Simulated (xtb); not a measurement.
**CH5BClNSi (SMILES Cl[SiH2]B1CN1) at GFN2-xTB**

What is the energy change on altering one bond length of CH5BClNSi at GFN2-xTB? 

Program for the calculation: xtb 6.7.1.

22 further runs of the same task are left out: 22 set aside as unsound or not needed.

**1. Starting point**

CH5BClNSi has 10 atoms, charge 0, and is taken as a singlet. As SMILES, `Cl[SiH2]B1CN1`. The shape is that of a PBE0-D4/def2-TZVP optimisation. This is one conformer, not always the lowest.

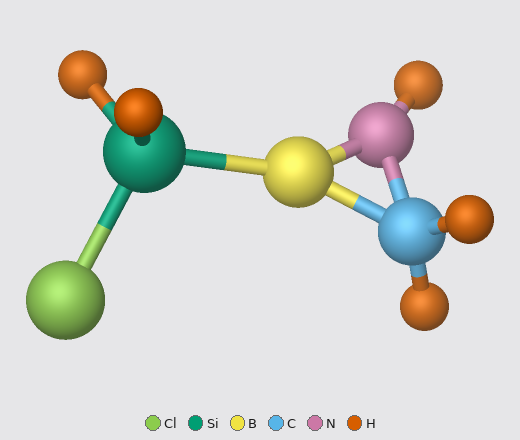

Viewed from a chosen angle; chlorine green, silicon teal, boron yellow, carbon blue, nitrogen pink, hydrogen orange.

**2. Energy and forces at GFN2-xTB**

Input file mol.coord:

```
$coord
     -4.500949683634      3.059844540994     -2.022006953350  cl
     -1.018940326398      3.224061741224     -0.265506520510  si
      0.338827894145     -0.258703506461      0.033637125018  b
      0.156469323119     -3.146205024889      0.704867844485  c
      2.344961148048     -1.783145571197     -0.267585219247  n
     -1.394617879974      4.369991663197      2.268994157838  h
      0.597531400607      4.931807240048     -1.795239818394  h
     -0.754000723726     -4.471658928702     -0.578067221523  h
      0.258136588624     -3.796459784373      2.654120342037  h
      4.129807472757     -2.225908402197     -0.727355585368  h
$end
```

Run with:

```sh
xtb mol.coord --grad --parallel 1 | tee mol.out
```

Log:

```text
* xtb version 6.7.1
   ID    Z sym.   atoms
    1   17 cl     1
    2   14 si     2
    3    5 b      3
    4    6 c      4
    5    7 n      5
    6    1 h      6-10

           -------------------------------------------------
          |                Calculation Setup                |
           -------------------------------------------------

          program call               : xtb mol.coord --grad --parallel 1
          coordinate file            : mol.coord
          omp threads                :                     1

           -------------------------------------------------
          |                 G F N 2 - x T B                 |
           -------------------------------------------------

      * Hamiltonian:
        H0-scaling (s, p, d)           1.850000    2.230000    2.230000
        zeta-weighting                 0.500000
      * Dispersion:
        s8                             2.700000
        a1                             0.520000
        a2                             5.000000
        s9                             5.000000
      * Repulsion:
        kExp                           1.500000    1.000000
        rExp                           1.000000
      * Coulomb:
        alpha                          2.000000
        third order                    shell-resolved
        anisotropic                    true
        a3                             3.000000
        a5                             4.000000
        cn-shift                       1.200000
        cn-exp                         4.000000
        max-rad                        5.000000

          ...................................................
          :                      SETUP                      :
          :.................................................:
          :  # basis functions                  37          :
          :  # atomic orbitals                  35          :
          :  # shells                           17          :
          :  # electrons                        28          :
          :  max. iterations                   250          :
          :  Hamiltonian                  GFN2-xTB          :
          :  restarted?                      false          :
          :  GBSA solvation                  false          :
          :  PC potential                    false          :
          :  electronic temp.          300.0000000     K    :
          :  accuracy                    1.0000000          :
          :  -> integral cutoff          0.2500000E+02      :
          :  -> integral neglect         0.1000000E-07      :
          :  -> SCF convergence          0.1000000E-05 Eh   :
          :  -> wf. convergence          0.1000000E-03 e    :
          :  Broyden damping             0.4000000          :
          :  net charge                          0          :
          :  unpaired electrons                  0          :
          ...................................................

 iter      E             dE          RMSdq      gap      omega  full diag
   1    -15.1158429 -0.151158E+02  0.867E+00    4.37       0.0  T
   2    -15.2005056 -0.846627E-01  0.545E+00    3.62       1.0  T
   3    -15.1937224  0.678323E-02  0.335E+00    4.12       1.0  T
   4    -15.2582265 -0.645041E-01  0.196E+00    3.90       1.0  T
   5    -15.2672261 -0.899964E-02  0.107E+00    3.94       1.0  T
   6    -15.2691490 -0.192288E-02  0.373E-01    4.03       1.0  T
   7    -15.2694031 -0.254051E-03  0.174E-01    4.02       1.0  T
   8    -15.2694328 -0.297947E-04  0.524E-02    4.01       1.0  T
   9    -15.2694351 -0.228512E-05  0.252E-02    4.01       1.3  T
  10    -15.2694334  0.173538E-05  0.206E-02    4.01       1.5  T
  11    -15.2694359 -0.252840E-05  0.685E-03    4.01       4.6  T
  12    -15.2694359 -0.565739E-09  0.634E-03    4.01       5.0  T
  13    -15.2694363 -0.342705E-06  0.164E-03    4.01      19.3  T
  14    -15.2694363 -0.853931E-08  0.857E-04    4.01      36.9  T
  15    -15.2694363 -0.333962E-08  0.523E-04    4.01      60.4  T

   *** convergence criteria satisfied after 15 iterations ***

         #    Occupation            Energy/Eh            Energy/eV
      -------------------------------------------------------------
         1        2.0000           -1.0404172             -28.3112
       ...           ...                  ...                  ...
         8        2.0000           -0.4439451             -12.0804
         9        2.0000           -0.4420916             -12.0299
        10        2.0000           -0.4286616             -11.6645
        11        2.0000           -0.4131545             -11.2425
        12        2.0000           -0.4034618             -10.9788
        13        2.0000           -0.3985217             -10.8443
        14        2.0000           -0.3819836             -10.3943 (HOMO)
        15                         -0.2344959              -6.3810 (LUMO)
        16                         -0.1931128              -5.2549
        17                         -0.1643852              -4.4731
        18                         -0.1397005              -3.8014
        19                         -0.0741484              -2.0177
       ...                                ...                  ...
        35                          0.8425752              22.9276
      -------------------------------------------------------------
                  HL-Gap            0.1474876 Eh            4.0133 eV
             Fermi-level           -0.3082398 Eh           -8.3876 eV

 SCC (total)                   0 d,  0 h,  0 min,  0.005 sec
 SCC setup                      ...        0 min,  0.000 sec (  1.276%)
 Dispersion                     ...        0 min,  0.000 sec (  0.596%)
 classical contributions        ...        0 min,  0.000 sec (  0.194%)
 integral evaluation            ...        0 min,  0.001 sec ( 16.939%)
 iterations                     ...        0 min,  0.003 sec ( 54.486%)
 molecular gradient             ...        0 min,  0.001 sec ( 25.458%)
 printout                       ...        0 min,  0.000 sec (  0.922%)

         :::::::::::::::::::::::::::::::::::::::::::::::::::::
         ::                     SUMMARY                     ::
         :::::::::::::::::::::::::::::::::::::::::::::::::::::
         :: total energy             -15.133298168663 Eh    ::
         :: gradient norm              0.024404659190 Eh/a0 ::
         :: HOMO-LUMO gap              4.013343177851 eV    ::
         ::.................................................::
         :: SCC energy               -15.269424734809 Eh    ::
         :: -> isotropic ES            0.039601032601 Eh    ::
         :: -> anisotropic ES          0.001561012214 Eh    ::
         :: -> anisotropic XC          0.006576068723 Eh    ::
         :: -> dispersion             -0.005744028644 Eh    ::
         :: repulsion energy           0.136126566146 Eh    ::
         :: add. restraining           0.000000000000 Eh    ::
         :: total charge               0.000000000000 e     ::
         :::::::::::::::::::::::::::::::::::::::::::::::::::::

           -------------------------------------------------
          |                Property Printout                |
           -------------------------------------------------

    * Orbital Energies and Occupations

         #    Occupation            Energy/Eh            Energy/eV
      -------------------------------------------------------------
         1        2.0000           -1.0404172             -28.3112
         2        2.0000           -0.6982877             -19.0014
         3        2.0000           -0.6271060             -17.0644
         4        2.0000           -0.5768502             -15.6969
         5        2.0000           -0.5324730             -14.4893
         6        2.0000           -0.5016143             -13.6496
         7        2.0000           -0.4767317             -12.9725
         8        2.0000           -0.4439451             -12.0804
         9        2.0000           -0.4420916             -12.0299
        10        2.0000           -0.4286616             -11.6645
        11        2.0000           -0.4131545             -11.2425
        12        2.0000           -0.4034618             -10.9788
        13        2.0000           -0.3985217             -10.8443
        14        2.0000           -0.3819836             -10.3943 (HOMO)
        15                         -0.2344959              -6.3810 (LUMO)
        16                         -0.1931128              -5.2549
        17                         -0.1643852              -4.4731
        18                         -0.1397005              -3.8014
        19                         -0.0741484              -2.0177
        20                         -0.0229645              -0.6249
        21                         -0.0186995              -0.5088
        22                          0.0152869               0.4160
        23                          0.0409115               1.1133
        24                          0.0410986               1.1183
        25                          0.0479851               1.3057
       ...                                ...                  ...
        35                          0.8425752              22.9276
      -------------------------------------------------------------
                  HL-Gap            0.1474876 Eh            4.0133 eV
             Fermi-level           -0.3082398 Eh           -8.3876 eV

     #   Z          covCN         q      C6AA      α(0)
     1  17 cl       0.802    -0.305   108.808    15.957
     2  14 si       3.557     0.453   100.051    19.257
     3   5 b        2.672     0.172    18.932     7.316
     4   6 c        3.656    -0.076    22.270     6.774
     5   7 n        2.608    -0.221    25.843     7.550
     6   1 h        0.912    -0.093     5.319     3.607
     7   1 h        0.912    -0.089     5.211     3.571
     8   1 h        0.925     0.011     2.877     2.653
     9   1 h        0.925     0.008     2.915     2.670
    10   1 h        0.861     0.140     1.469     1.898

 Mol. C6AA /au·bohr⁶  :       1894.873989
 Mol. C8AA /au·bohr⁸  :      67015.595796
 Mol. α(0) /au        :         71.253876

Wiberg/Mayer (AO) data.
largest (>0.10) Wiberg bond orders for each atom

 ---------------------------------------------------------------------------
     #   Z sym  total        # sym  WBO       # sym  WBO       # sym  WBO
 ---------------------------------------------------------------------------
     1  17 cl   1.128 --     2 si   1.028
     2  14 si   3.713 --     1 cl   1.028     6 h    0.886     7 h    0.885
                             3 b    0.883
     3   5 b    3.436 --     5 n    1.514     4 c    0.909     2 si   0.883
     4   6 c    3.869 --     8 h    0.978     9 h    0.978     5 n    0.959
                             3 b    0.909
     5   7 n    3.460 --     3 b    1.514     4 c    0.959    10 h    0.951
     6   1 h    0.991 --     2 si   0.886
     7   1 h    0.992 --     2 si   0.885
     8   1 h    1.000 --     4 c    0.978
     9   1 h    1.000 --     4 c    0.978
    10   1 h    0.980 --     5 n    0.951
 ---------------------------------------------------------------------------

Topologies differ in total number of bonds
Writing topology from bond orders to xtbtopo.mol

molecular dipole:
                 x           y           z       tot (Debye)
 q only:        1.089      -0.123       0.372
   full:        1.229      -0.443       0.258       3.384
molecular quadrupole (traceless):
                xx          xy          yy          xz          yz          zz
 q only:       -2.519       4.053       0.800      -3.815       2.406       1.719
  q+dip:       -2.158       1.701       1.013      -4.097       2.198       1.145
   full:       -1.834       2.042       0.142      -3.311       2.371       1.692

           -------------------------------------------------
          | TOTAL ENERGY              -15.133298168663 Eh   |
          | GRADIENT NORM               0.024404659190 Eh/α |
          | HOMO-LUMO GAP               4.013343177851 eV   |
           -------------------------------------------------

------------------------------------------------------------------------
------------------------------------------------------------------------
 total:
 * wall-time:     0 d,  0 h,  0 min,  0.011 sec
 *  cpu-time:     0 d,  0 h,  0 min,  0.011 sec
 * ratio c/w:     1.000 speedup
 SCF:
 * wall-time:     0 d,  0 h,  0 min,  0.005 sec
 *  cpu-time:     0 d,  0 h,  0 min,  0.005 sec
 * ratio c/w:     1.000 speedup
```

Standard error:

```text
normal termination of xtb
```

Run time: 0.029 s. Hardware: 1 thread of Intel Xeon 6975P-C (Granite Rapids), shared host.

(Part 1 of 2 ends here.)
